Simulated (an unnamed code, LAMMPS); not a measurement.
# Hybrid functionals on Al2O3 with crystalline order left by the classical run (115 atoms), part 4 of 4

What does exact exchange change in Al2O3 with crystalline order left by the classical run (115 atoms)?

unnamed code; Kohn-Sham DFT, PBE, PAW (set soft_2), plane waves.

The cell: 46 Al and 69 O. The quench rate of 25 K/ps far exceeds what a furnace or splat quench reaches. The network of bonds at the start is that of the classical potential that made the cell. The Brillouin zone is sampled at Γ only, in a cell whose shortest periodic width is 11 Å.

So far. Step 9 (Functional PBEsol): Forces differ from the reference by 33 meV/Å r.m.s., 3.5 % of their size; the pressure by -4.1 GPa and the gap by -0.10 eV. Step 10 (Functional B3LYP): Forces differ from the reference by 115 meV/Å r.m.s., 12 % of their size; the pressure by -3.3 GPa and the gap by +2.1 eV. It took 3.7 min and 16 cycles; the reference's time can't be set against it, since the two runs asked for unlike analyses.

**13. Structure statistics**

Bonds and neighbours are counted at the geometry of the runs.

Density 3.24 g/cm³, 10.44 Å³ an atom.

g(r), total and by pair (bins of 0.2 Å):

| r (Å) | total | O-O | O-Al | Al-Al |
| --- | --- | --- | --- | --- |
| 1.60 | 0.76 | 0.00 | 1.58 | 0.00 |
| 1.80 | 3.14 | 0.00 | 6.55 | 0.00 |
| 2.00 | 0.65 | 0.00 | 1.35 | 0.00 |
| 2.20 | 0.07 | 0.00 | 0.15 | 0.00 |
| 2.40 | 0.21 | 0.30 | 0.19 | 0.08 |
| 2.60 | 1.01 | 2.33 | 0.18 | 0.58 |
| 2.80 | 1.81 | 4.01 | 0.17 | 1.76 |
| 3.00 | 1.35 | 1.98 | 0.39 | 2.81 |
| 3.20 | 1.10 | 0.59 | 0.99 | 2.60 |
| 3.40 | 0.91 | 0.42 | 1.27 | 0.91 |
| 3.60 | 0.81 | 0.43 | 1.16 | 0.62 |
| 3.80 | 0.70 | 0.43 | 0.99 | 0.41 |
| 4.00 | 0.81 | 0.44 | 1.19 | 0.50 |
| 4.20 | 1.07 | 0.48 | 1.61 | 0.77 |
| 4.40 | 1.25 | 0.77 | 1.78 | 0.75 |
| 4.60 | 1.17 | 1.40 | 1.01 | 1.16 |
| 4.80 | 1.12 | 1.79 | 0.68 | 1.00 |
| 5.00 | 0.94 | 1.36 | 0.59 | 1.04 |
| 5.20 | 0.88 | 1.26 | 0.50 | 1.17 |

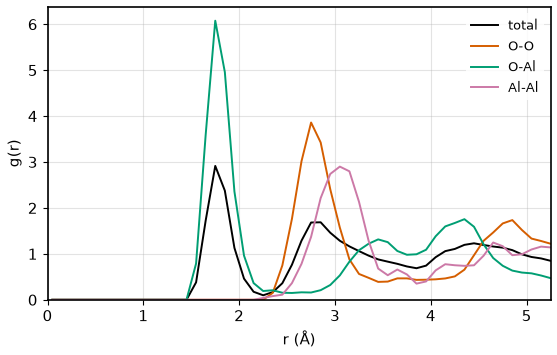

Pair distribution functions, lightly smoothed.

Bonds by pair of elements; cutoffs follow the first minimum of g(r), held within bounds set by covalent radii, and pairs that aren't listed don't count as bonded:

| pair A-B | cutoff (Å) | bonds | mean length (Å) | spread (Å) | shortest (Å) | B about A | A about B |
| --- | --- | --- | --- | --- | --- | --- | --- |
| O-Al | 2.48 | 215 | 1.83 | 0.155 | 1.61 | 3.12 | 4.67 |

How many atoms have how many bonded neighbours:

| element | mean | 2 | 3 | 4 | 5 | 6 |
| --- | --- | --- | --- | --- | --- | --- |
| Al | 4.67 | 0 | 0 | 25 | 11 | 10 |
| O | 3.12 | 7 | 47 | 15 | 0 | 0 |

Oxygen atoms by the number of network formers (Si, P, Ge, B, Al, As, Ga) bound to them:

| network formers bound to O | O atoms | per cent |
| --- | --- | --- |
| 0 | 0 | 0 |
| 1 | 0 | 0 |
| 2 | 7 | 10.1 |
| 3 | 47 | 68.1 |
| 4 | 15 | 21.7 |

Network units: each former by its oxygen neighbours and how many of them bridge to another former:

| former | O neighbours | bridging O | atoms |
| --- | --- | --- | --- |
| Al | 4 | 4 | 25 |
| Al | 5 | 5 | 11 |
| Al | 6 | 6 | 10 |

Rings of the network by King's shortest-path rule, up to 12 atoms, one path for each pair of neighbours; H, halogens, alkali and alkaline-earth atoms are left out, and the last column divides by all other atoms, bonded or not:

| ring size (atoms) | rings | per network atom |
| --- | --- | --- |
| 4 | 43 | 0.374 |
| 6 | 99 | 0.861 |
| 8 | 94 | 0.817 |
| 10 | 7 | 0.061 |
| 12 | 3 | 0.026 |

For some of the pairs, g(r) has its first main peak near 2.8 Å (O-O), 1.8 Å (O-Al) and 3.0 Å (Al-Al). By these cutoffs 54 % of Al atoms have 4 and 68 % of O atoms have 3 bonded neighbours. 10 % of the oxygens bridge two formers (Al) and 0 % are non-bridging; 68 % join three; 22 % join four. The commonest Al unit has 4 oxygens, 4 of them shared with other formers (25 of 46 atoms). Rings of 6 atoms are the most common (40 % of those counted); sizes run from 4 to 12, where the search stops.

The surroundings of O92, which has 2 bonded neighbours where the commonest count for O is 3, nearest first, numbered as they follow in the input and with coordinates relative to it.

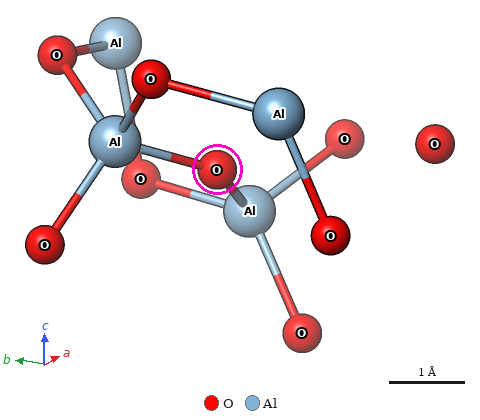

The atoms of the table, within 3.0 Å (arrows a, b, c point along x, y, z); some may hide others; the central atom is ringed.

| atom | x | y | z | distance (Å) | bonds | Löwdin charge (e) | Fx | Fy | Fz (eV/Å) |
| --- | --- | --- | --- | --- | --- | --- | --- | --- | --- |
| O92 | 0.00 | 0.00 | 0.00 | 0.00 | 2 | -0.89 | 1.08 | -1.68 | -0.13 |
| Al43 | -1.24 | 0.94 | 0.55 | 1.65 | 4 | 1.40 | -0.34 | 1.61 | -0.77 |
| Al9 | 1.44 | 0.17 | -0.92 | 1.72 | 4 | 1.39 | 0.10 | -1.07 | 0.20 |
| O51 | 1.62 | 1.86 | -0.73 | 2.58 | 3 | -0.84 | 0.60 | 0.79 | 1.05 |
| O62 | -0.31 | 2.24 | 1.36 | 2.64 | 4 | -0.81 | -0.86 | 0.48 | 0.63 |
| O93 | -2.08 | 0.04 | 1.71 | 2.69 | 3 | -0.85 | -0.68 | -2.26 | 0.00 |
| O57 | 1.16 | -0.77 | -2.41 | 2.79 | 3 | -0.85 | 0.18 | 0.52 | 0.24 |
| O69 | -2.40 | 1.40 | -0.68 | 2.86 | 3 | -0.83 | -0.31 | -0.12 | -0.85 |
| Al39 | 1.44 | 2.20 | 1.13 | 2.86 | 5 | 1.38 | 0.56 | -0.60 | -0.64 |
| Al32 | -1.87 | -1.74 | 1.42 | 2.92 | 4 | 1.37 | -2.00 | 0.73 | -1.96 |
| O103 | 1.25 | -2.62 | 0.42 | 2.93 | 3 | -0.85 | 2.15 | 1.74 | 0.67 |
| O99 | 2.94 | -0.51 | -0.17 | 2.99 | 3 | -0.85 | -0.11 | 0.13 | -0.31 |
| O89 | -1.71 | -2.47 | -0.20 | 3.01 | 3 | -0.84 | -1.02 | 0.24 | -0.35 |

The column of bonds counts only the pairs O-Al within 2.48 Å; other neighbours, such as metal atoms beside each other in a compound, aren't counted, and periodic images can show an atom twice.

**14. Summary of results**

```
free energy per atom                             : -556.7614 eV/atom
pressure                                         : 13.69 GPa
r.m.s. force component                           : 0.9614 eV/Å
gap (highest filled to lowest empty level) : 3.607 eV
wall time of the 8 DFT runs                      : 27 min
```

**Reading.** In order of size, the gap is 3.48 eV (LDA), 3.51 eV (PBEsol), 3.61 eV (PBE), 4.21 eV (r2SCAN), 5.31 eV (HSE06), 5.71 eV (B3LYP) and 6.07 eV (PBE0). Among the changes of functional, dispersion, potentials or spin set against this reference that can be judged, functional B3LYP moves the forces most, by 115 meV/Å r.m.s. (12 %). Left aside here: functional HSE06, support functions (97 meV/Å). The gap changes by +1.71 eV with HSE06.

Between filled and empty levels lie 3.61 eV (at Γ alone); a semilocal functional tends to put such gaps too low. In a disordered cell it changes from sample to sample, and tail or defect levels can set it. By these cutoffs 54 % of Al atoms have 4 and 68 % of O atoms have 3 bonded neighbours. 10 % of the oxygens bridge two formers (Al) and 0 % are non-bridging; 68 % join three; 22 % join four.

What to keep in mind: The force components of 0.96 eV/Å r.m.s. hold both thermal displacement and the mismatch between the potential that made the cell and DFT. The stress is far from hydrostatic: its diagonal is 17.0, 14.6, 9.4 GPa, compression counted positive. The classical run held zero pressure, yet DFT finds 14 GPa in this frame, which points to a density or bond lengths far off those of this functional.

Against the measurements quoted at the start:

| quantity | measured | this cell | difference | method of the measurement |
| --- | --- | --- | --- | --- |
| density | 3.05 g/cm³ | 3.24 g/cm³ | +6.3 % | mass density measurement |
| number of O about Al | 4.73 | 4.67 | -1.2 % | 27Al MAS NMR |

The cell differs from the measured neighbour counts by up to 1.2 % and density by up to 6.3 %. The density was fixed when the cell was made, not found by DFT. The network comes from the model that made the cell; DFT did not move the atoms, so distances and counts test that model. Our coordination numbers hang on a cutoff, and experiments count neighbours in their own ways.

Wall times in the study that this comes from, which may hold more runs than are used here (Al2O3, 115 atoms), on shared hosts:

| program | run | level | k-mesh | cutoff | hardware | wall time |
| --- | --- | --- | --- | --- | --- | --- |
| unnamed code | SCF and DOS | PBE | 1×1×1 | 420 eV | 4 threads of Intel Xeon Platinum 8259CL at 2.50GHz (Skylake/Cascade Lake) | 20 s |
| unnamed code | SCF and DOS | HSE06 | 1×1×1 | 420 eV | 4 threads of Intel Xeon Platinum 8259CL at 2.50GHz (Skylake/Cascade Lake) | 3.7 min |
| unnamed code | SCF and DOS | r2SCAN | 1×1×1 | 500 eV | 4 threads of Intel Xeon Platinum 8259CL at 2.50GHz (Skylake/Cascade Lake) | 39 s |
| unnamed code | SCF and DOS | LDA | 1×1×1 | 420 eV | 4 threads of Intel Xeon Platinum 8259CL at 2.50GHz (Skylake/Cascade Lake) | 15 s |
| unnamed code | SCF and DOS | HSE06, medium-accuracy support functions | 1×1×1 | 464 eV | 4 threads of Intel Xeon Platinum 8259CL at 2.50GHz (Skylake/Cascade Lake) | 14 min |
| unnamed code | SCF and DOS | PBE0 | 1×1×1 | 420 eV | 4 threads of Intel Xeon Platinum 8259CL at 2.50GHz (Skylake/Cascade Lake) | 3.8 min |
| unnamed code | SCF and DOS | PBEsol | 1×1×1 | 420 eV | 4 threads of Intel Xeon Platinum 8259CL at 2.50GHz (Skylake/Cascade Lake) | 16 s |
| unnamed code | SCF and DOS | B3LYP | 1×1×1 | 420 eV | 4 threads of Intel Xeon Platinum 8259CL at 2.50GHz (Skylake/Cascade Lake) | 3.7 min |

[Logs are printed without paths, hosts, clocks, repeated set-up lines and the standing remarks that a program may print on its own settings, such as how far it seeks lower states.]

[Hosts, paths, dates, database ids (printed as entryN), source tags and the programs' standing remarks are cut or masked in the printed files.]
